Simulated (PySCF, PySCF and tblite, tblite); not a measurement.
# C3H7Cl: conformers and averaged spectra

Which conformers does C3H7Cl (`CCCCl`) populate, and what do their averaged NMR parameters look like?

Computed with tblite 0.8.0 (tight binding) and PySCF 2.14.0 (DFT, with response routines of our own); each step states its level. Atoms count from 0 throughout.

## 1. The starting structure

11 atoms, charge 0, multiplicity 1; geometry from: MMFF94s geometry.

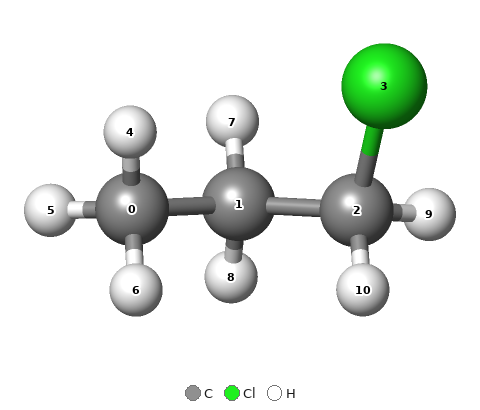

The starting geometry (carbon grey, chlorine green, hydrogen white), atoms numbered.

## 2. GFN2-xTB relaxation, conformer 1

Job settings and geometry (Å):

```
{"job": {"xc": "GFN2-xTB", "basis": "xTB", "kind": "relax"}, "charge": 0, "multiplicity": 1}
C      1.248000     0.321400     0.192400
C      0.090300    -0.463200    -0.433000
C     -1.273600     0.048200    -0.026600
Cl    -1.610800    -0.163300     1.695500
H      1.254400     0.228200     1.290500
H      2.192800    -0.045200    -0.188700
H      1.162700     1.389500    -0.064000
H      0.199500    -1.520200    -0.145600
H      0.191900    -0.417400    -1.513500
H     -2.063700    -0.490900    -0.573800
H     -1.386200     1.115600    -0.259200
```

Launch:

```
OMP_NUM_THREADS=1 python ens_run.py task.json out
```

The driver reads the study from task.json and runs its stages one after another.

Standard output:

```text
step      E/eV     max force
  0    -395.69452    0.855
  1    -395.71504    0.261
  2    -395.71781    0.129
  3    -395.71936    0.090
  4    -395.72019    0.088
  5    -395.72121    0.086
  6    -395.72180    0.064
  7    -395.72218    0.056
  8    -395.72250    0.061
  9    -395.72295    0.073
 10    -395.72340    0.070
 11    -395.72375    0.054
 12    -395.72399    0.046
 13    -395.72425    0.048
 14    -395.72454    0.062
 15    -395.72478    0.054
 16    -395.72491    0.034
 17    -395.72491    0.034
 18    -395.72495    0.026
 19    -395.72508    0.020
 20    -395.72510    0.020
 21    -395.72517    0.022
 22    -395.72521    0.024
 23    -395.72527    0.019
 24    -395.72531    0.019
 25    -395.72536    0.018
 26    -395.72541    0.022
 27    -395.72547    0.029
 28    -395.72553    0.028
 29    -395.72560    0.023
 30    -395.72567    0.025
 31    -395.72574    0.020
 32    -395.72581    0.024
 33    -395.72588    0.023
 34    -395.72594    0.019
 35    -395.72597    0.014
 36    -395.72599    0.011
 37    -395.72601    0.012
 38    -395.72603    0.013
 39    -395.72604    0.011
 40    -395.72605    0.007
 41    -395.72606    0.007
 42    -395.72606    0.007
 43    -395.72607    0.005
 44    -395.72607    0.005
 45    -395.72607    0.005
 46    -395.72608    0.006
 47    -395.72608    0.006
 48    -395.72609    0.006
 49    -395.72609    0.006
 50    -395.72610    0.007
 51    -395.72611    0.008
 52    -395.72611    0.011
 53    -395.72612    0.010
 54    -395.72613    0.006
 55    -395.72613    0.005
 56    -395.72614    0.005
 57    -395.72614    0.006
 58    -395.72614    0.005
 59    -395.72614    0.003
```

The energy fell by 0.032 eV, and the atoms moved 0.05 Å (root mean square).

GFN2-xTB relaxation, conformer 2:

Job settings and geometry (Å):

```
{"job": {"xc": "GFN2-xTB", "basis": "xTB", "kind": "relax"}, "charge": 0, "multiplicity": 1}
C     -1.252300     0.349900    -0.254900
C     -0.064300    -0.053700     0.572600
C      1.182400    -0.267500    -0.283100
Cl     2.563100    -0.736000     0.704700
H     -1.069600     1.290500    -0.774600
H     -1.508800    -0.415700    -0.998100
H     -2.136400     0.499300     0.382300
H     -0.292600    -0.977500     1.126200
H      0.139200     0.712700     1.335400
H      1.439700     0.655300    -0.808300
H      1.005000    -1.054600    -1.028100
```

Standard output:

```text
step      E/eV     max force
  0    -395.70449    0.908
  1    -395.72459    0.297
  2    -395.72666    0.129
  3    -395.72795    0.067
  4    -395.72830    0.063
  5    -395.72866    0.038
  6    -395.72866    0.038
  7    -395.72872    0.021
  8    -395.72878    0.013
  9    -395.72880    0.013
 10    -395.72884    0.014
 11    -395.72885    0.008
 12    -395.72885    0.005
 13    -395.72886    0.007
 14    -395.72886    0.007
 15    -395.72887    0.006
 16    -395.72887    0.007
 17    -395.72888    0.007
 18    -395.72889    0.008
 19    -395.72889    0.004
 20    -395.72889    0.004
```

Gain 0.024 eV; displacement 0.01 Å root mean square.

## 3. DFT optimisation, start 1: PBE0-D3(BJ)/def2-SVP

Job settings and geometry (Å):

```
{"job": {"kind": "geom", "xc": "PBE0", "basis": "def2-SVP", "d3": "d3bj", "grid": 1, "maxiter": 40}, "charge": 0, "multiplicity": 1}
C      1.233523     0.330006     0.189194
C      0.103505    -0.470029    -0.446264
C     -1.266199     0.047525    -0.039737
Cl    -1.554206    -0.198872     1.706412
H      1.165123     0.282598     1.272910
H      2.197678    -0.069892    -0.113644
H      1.180289     1.373242    -0.114578
H      0.190283    -1.520581    -0.163073
H      0.172796    -0.407006    -1.535266
H     -2.063116    -0.483083    -0.560486
H     -1.354250     1.118763    -0.221433
```

Standard output:

```text
step      E/eV     max force
  0    -15734.02285   0.7902
  1    -15734.04920   0.1825
  2    -15734.04989   0.0349
  3    -15734.05014   0.0186
```

Wall time 9.4 s (1 thread of Arm Neoverse V2, shared host); peak memory 0.38 GiB.

The energy fell by 0.027 eV, and the atoms moved 0.04 Å (root mean square).

## 4. DFT optimisation, start 2: PBE0-D3(BJ)/def2-SVP

Job settings and geometry (Å):

```
{"job": {"kind": "geom", "xc": "PBE0", "basis": "def2-SVP", "d3": "d3bj", "grid": 1, "maxiter": 40}, "charge": 0, "multiplicity": 1}
C     -1.265728     0.354970    -0.256818
C     -0.063825    -0.056623     0.586435
C      1.162211    -0.260421    -0.287574
Cl     2.568913    -0.740256     0.701339
H     -1.065955     1.286353    -0.781469
H     -1.497542    -0.410984    -0.993161
H     -2.136870     0.497537     0.376847
H     -0.285774    -0.983868     1.117704
H      0.147212     0.713592     1.330432
H      1.439680     0.658621    -0.804201
H      1.003102    -1.056251    -1.015498
```

Standard output:

```text
step      E/eV     max force
  0    -15733.99691   0.7807
  1    -15734.02135   0.1799
  2    -15734.02201   0.0075
```

Run time: 6.8 s. Hardware: 1 thread of Arm Neoverse V2, shared host; peak memory 0.38 GiB.

Relaxing gained 0.025 eV and moved the atoms by 0.02 Å on average (rms).

## 5. Shieldings, conformer 1: PBE0/pcSseg-1

Job settings and geometry (Å):

```
{"job": {"xc": "PBE0", "basis": "pcSseg-1", "kind": "nmr", "pop": true}, "charge": 0, "multiplicity": 1}
C      1.247041     0.322459     0.193425
C      0.102856    -0.451986    -0.438152
C     -1.273322     0.037654    -0.037798
Cl    -1.574726    -0.154746     1.720290
H      1.197934     0.262422     1.290667
H      2.220926    -0.075678    -0.126988
H      1.210518     1.387631    -0.086030
H      0.182602    -1.522969    -0.188915
H      0.159578    -0.385204    -1.539136
H     -2.065197    -0.523727    -0.551808
H     -1.402784     1.106818    -0.261520
```

Standard output:

```text
coarse grid: 9224 points
cycle   1  E = -578.3545334387  dE =  1.486e-01  |g| = 3.009e-01  |ddm| = 2.677e+00
cycle   2  E = -578.3539919889  dE =  5.414e-04  |g| = 3.230e-01  |ddm| = 5.956e-01
cycle   3  E = -578.3800691765  dE = -2.608e-02  |g| = 2.899e-02  |ddm| = 2.848e-01
cycle   4  E = -578.3802344128  dE = -1.652e-04  |g| = 1.299e-02  |ddm| = 3.546e-02
cycle   5  E = -578.3802709559  dE = -3.654e-05  |g| = 3.430e-03  |ddm| = 1.190e-02
cycle   6  E = -578.3802735895  dE = -2.634e-06  |g| = 1.274e-03  |ddm| = 4.168e-03
final grid: 82976 points
cycle   7  E = -578.4033321793  dE = -2.032e-05  |g| = 7.852e-03  |ddm| = 1.757e-02
cycle   8  E = -578.4033229356  dE =  9.244e-06  |g| = 9.793e-03  |ddm| = 1.354e-02
cycle   9  E = -578.4033475717  dE = -2.464e-05  |g| = 7.908e-04  |ddm| = 8.044e-03
cycle  10  E = -578.4033476850  dE = -1.133e-07  |g| = 1.987e-04  |ddm| = 9.210e-04
cycle  11  E = -578.4033476945  dE = -9.564e-09  |g| = 3.883e-05  |ddm| = 1.824e-04
cycle  12  E = -578.4033476949  dE = -3.446e-10  |g| = 8.699e-06  |ddm| = 4.090e-05
converged SCF energy = -578.4033476949

GIAO shielding tensors (ppm)
atom      isotropic    diamagn.    paramagn.     s11        s22        s33       span
  0 C      171.818     246.740     -74.922    157.841    172.266    185.346     27.505
  1 C      156.039     246.485     -90.445    147.683    151.053    169.383     21.700
  2 C      131.889     246.288    -114.399    101.476    135.195    158.996     57.520
  3 Cl     876.290    1146.429    -270.139    699.098    845.445   1084.329    385.231
  4 H       29.635      28.988       0.647     24.440     30.372     34.093      9.653
  5 H       30.242      28.574       1.669     25.734     27.449     37.544     11.811
  6 H       30.676      29.407       1.269     26.723     28.118     37.187     10.464
  7 H       29.773      29.776      -0.003     25.390     28.590     35.339      9.949
  8 H       29.740      29.956      -0.216     24.615     28.103     36.502     11.887
  9 H       27.659      28.639      -0.979     21.402     27.377     34.199     12.797
 10 H       28.072      29.195      -1.123     22.577     27.326     34.313     11.736
```

It took 8.2 s on 1 thread of Arm Neoverse V2, shared host; peak memory 0.53 GiB.

In short: HOMO -8.32 eV, LUMO 0.99 eV; dipole 2.16 D.

The fields below are evaluated on a grid from the run's orbitals.

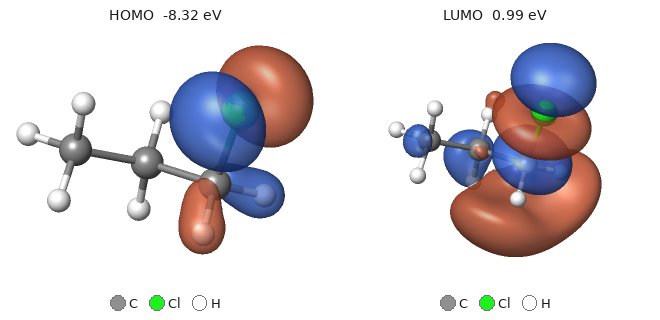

Frontier orbitals at PBE0/pcSseg-1; each surface holds 70 % of the orbital's density, blue and red mark the sign.

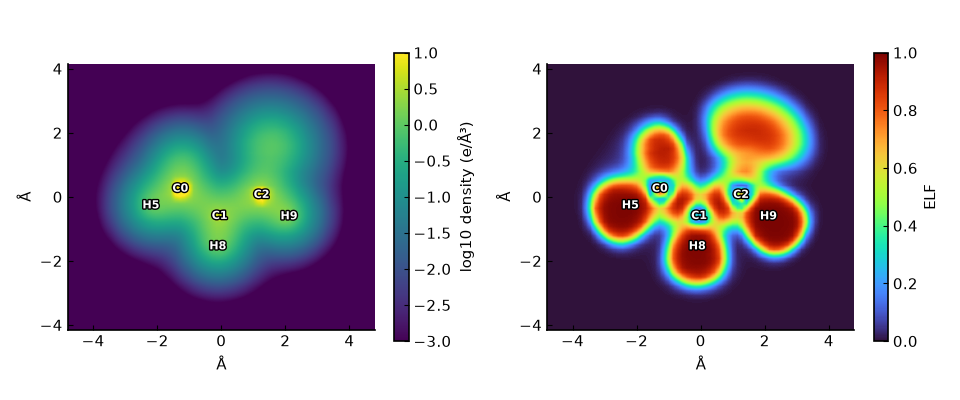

Density (left) and ELF (right) in a plane through or near 6 of the atoms.

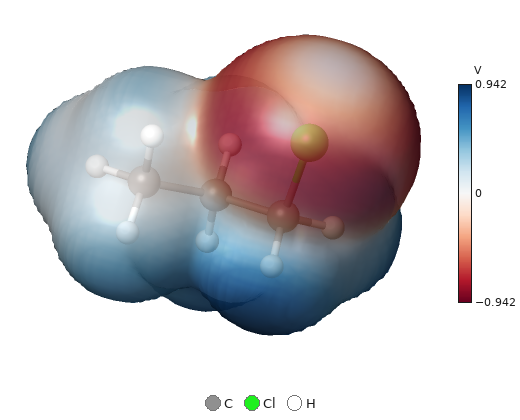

Electrostatic potential on the surface of density 0.002 e/bohr³; red is low, blue high. It runs from -0.80 V near Cl3 to 0.94 V near H9.

## 6. Single-point energy, conformer 1: PBE0/def2-TZVP

The job, as its differences from that of step 5:

```diff
@@ -1,2 +1,2 @@
-{"job": {"xc": "PBE0", "basis": "pcSseg-1", "kind": "nmr", "pop": true}, "charge": 0, "multiplicity": 1}
+{"job": {"xc": "PBE0", "basis": "def2-TZVP", "kind": "sp"}, "charge": 0, "multiplicity": 1}
 C      1.247041     0.322459     0.193425
```

Standard output:

```text
coarse grid: 9224 points
cycle   1  E = -578.4747319793  dE =  1.384e-01  |g| = 3.162e-01  |ddm| = 2.185e+00
cycle   2  E = -578.4732325747  dE =  1.499e-03  |g| = 3.404e-01  |ddm| = 6.196e-01
cycle   3  E = -578.5020313168  dE = -2.880e-02  |g| = 3.099e-02  |ddm| = 3.039e-01
cycle   4  E = -578.5022099492  dE = -1.786e-04  |g| = 1.490e-02  |ddm| = 3.958e-02
cycle   5  E = -578.5022586040  dE = -4.865e-05  |g| = 3.344e-03  |ddm| = 1.260e-02
cycle   6  E = -578.5022607062  dE = -2.102e-06  |g| = 1.667e-03  |ddm| = 3.423e-03
final grid: 82976 points
cycle   7  E = -578.4950515483  dE = -4.023e-05  |g| = 8.236e-03  |ddm| = 4.012e-02
cycle   8  E = -578.4950399144  dE =  1.163e-05  |g| = 1.054e-02  |ddm| = 1.275e-02
cycle   9  E = -578.4950680062  dE = -2.809e-05  |g| = 9.681e-04  |ddm| = 7.724e-03
cycle  10  E = -578.4950681909  dE = -1.846e-07  |g| = 2.131e-04  |ddm| = 9.494e-04
cycle  11  E = -578.4950682011  dE = -1.019e-08  |g| = 6.613e-05  |ddm| = 1.950e-04
cycle  12  E = -578.4950682021  dE = -1.019e-09  |g| = 1.013e-05  |ddm| = 6.087e-05
cycle  13  E = -578.4950682021  dE = -2.410e-11  |g| = 2.449e-06  |ddm| = 1.176e-05
converged SCF energy = -578.4950682021
```

Wall time 4.9 s (1 thread of Arm Neoverse V2, shared host); peak memory 0.72 GiB.

In short: HOMO -8.27 eV, LUMO 0.92 eV; dipole 2.05 D.

## 7. Shieldings, conformer 2: PBE0/pcSseg-1

Job settings and geometry (Å):

```
{"job": {"xc": "PBE0", "basis": "pcSseg-1", "kind": "nmr", "pop": false}, "charge": 0, "multiplicity": 1}
C     -1.268559     0.356040    -0.255260
C     -0.064139    -0.056502     0.577364
C      1.169504    -0.265037    -0.275365
Cl     2.584938    -0.740812     0.710099
H     -1.084989     1.301600    -0.790443
H     -1.521323    -0.408057    -1.007878
H     -2.155238     0.501696     0.379343
H     -0.276206    -0.988206     1.126958
H      0.157802     0.708360     1.339407
H      1.448179     0.654134    -0.811140
H      1.015454    -1.060548    -1.019048
```

Standard output:

```text
coarse grid: 9224 points
cycle   1  E = -578.3554426549  dE =  1.463e-01  |g| = 2.922e-01  |ddm| = 2.687e+00
cycle   2  E = -578.3564326010  dE = -9.899e-04  |g| = 3.048e-01  |ddm| = 5.655e-01
cycle   3  E = -578.3793423847  dE = -2.291e-02  |g| = 2.991e-02  |ddm| = 2.609e-01
cycle   4  E = -578.3795248658  dE = -1.825e-04  |g| = 1.349e-02  |ddm| = 3.941e-02
cycle   5  E = -578.3795643486  dE = -3.948e-05  |g| = 2.648e-03  |ddm| = 1.216e-02
cycle   6  E = -578.3795656879  dE = -1.339e-06  |g| = 1.474e-03  |ddm| = 4.005e-03
final grid: 82976 points
cycle   7  E = -578.4029748348  dE = -1.924e-05  |g| = 8.116e-03  |ddm| = 1.803e-02
cycle   8  E = -578.4029648918  dE =  9.943e-06  |g| = 1.011e-02  |ddm| = 1.437e-02
cycle   9  E = -578.4029913045  dE = -2.641e-05  |g| = 8.704e-04  |ddm| = 8.631e-03
cycle  10  E = -578.4029914468  dE = -1.423e-07  |g| = 1.822e-04  |ddm| = 1.048e-03
cycle  11  E = -578.4029914545  dE = -7.715e-09  |g| = 4.369e-05  |ddm| = 1.563e-04
cycle  12  E = -578.4029914550  dE = -4.418e-10  |g| = 9.107e-06  |ddm| = 4.678e-05
converged SCF energy = -578.4029914550

GIAO shielding tensors (ppm)
atom      isotropic    diamagn.    paramagn.     s11        s22        s33       span
  0 C      170.814     246.795     -75.982    161.602    164.057    186.782     25.180
  1 C      154.029     246.766     -92.737    135.182    153.719    173.185     38.003
  2 C      133.563     245.996    -112.433    101.406    131.969    167.314     65.909
  3 Cl     849.758    1145.424    -295.666    671.709    787.908   1089.656    417.947
  4 H       30.479      29.508       0.971     26.278     28.551     36.608     10.329
  5 H       30.482      29.508       0.974     26.281     28.550     36.613     10.332
  6 H       30.027      28.516       1.511     25.563     27.275     37.242     11.679
  7 H       29.705      29.965      -0.260     24.965     30.060     34.089      9.125
  8 H       29.712      29.968      -0.256     24.958     30.092     34.086      9.127
  9 H       28.131      29.174      -1.043     22.279     28.698     33.415     11.136
 10 H       28.126      29.163      -1.038     22.287     28.681     33.409     11.122
```

Run time: 4.8 s. Hardware: 1 thread of Arm Neoverse V2, shared host; peak memory 0.53 GiB.

Key values: HOMO -8.33 eV, LUMO 0.81 eV; dipole 2.25 D.

## 8. Single-point energy, conformer 2: PBE0/def2-TZVP

The job, as its differences from that of step 7:

```diff
@@ -1,2 +1,2 @@
-{"job": {"xc": "PBE0", "basis": "pcSseg-1", "kind": "nmr", "pop": false}, "charge": 0, "multiplicity": 1}
+{"job": {"xc": "PBE0", "basis": "def2-TZVP", "kind": "sp"}, "charge": 0, "multiplicity": 1}
 C     -1.268559     0.356040    -0.255260
```

Standard output:

```text
coarse grid: 9224 points
cycle   1  E = -578.4762619494  dE =  1.356e-01  |g| = 3.062e-01  |ddm| = 2.175e+00
cycle   2  E = -578.4770038077  dE = -7.419e-04  |g| = 3.175e-01  |ddm| = 6.272e-01
cycle   3  E = -578.5016703798  dE = -2.467e-02  |g| = 3.214e-02  |ddm| = 2.774e-01
cycle   4  E = -578.5018645274  dE = -1.941e-04  |g| = 1.652e-02  |ddm| = 4.746e-02
cycle   5  E = -578.5019247620  dE = -6.023e-05  |g| = 2.546e-03  |ddm| = 1.472e-02
cycle   6  E = -578.5019256449  dE = -8.829e-07  |g| = 1.721e-03  |ddm| = 2.968e-03
final grid: 82976 points
cycle   7  E = -578.4950363744  dE = -3.698e-05  |g| = 8.313e-03  |ddm| = 3.788e-02
cycle   8  E = -578.4950249735  dE =  1.140e-05  |g| = 1.053e-02  |ddm| = 1.242e-02
cycle   9  E = -578.4950531302  dE = -2.816e-05  |g| = 1.046e-03  |ddm| = 7.389e-03
cycle  10  E = -578.4950533530  dE = -2.228e-07  |g| = 1.954e-04  |ddm| = 1.199e-03
cycle  11  E = -578.4950533611  dE = -8.108e-09  |g| = 6.636e-05  |ddm| = 1.660e-04
cycle  12  E = -578.4950533622  dE = -1.012e-09  |g| = 1.187e-05  |ddm| = 6.107e-05
cycle  13  E = -578.4950533622  dE = -3.138e-11  |g| = 2.003e-06  |ddm| = 1.335e-05
converged SCF energy = -578.4950533622
```

It took 4.8 s on 1 thread of Arm Neoverse V2, shared host; peak memory 0.71 GiB.

Key values: HOMO -8.29 eV, LUMO 0.71 eV; dipole 2.14 D.

[end of part 1 of 4]
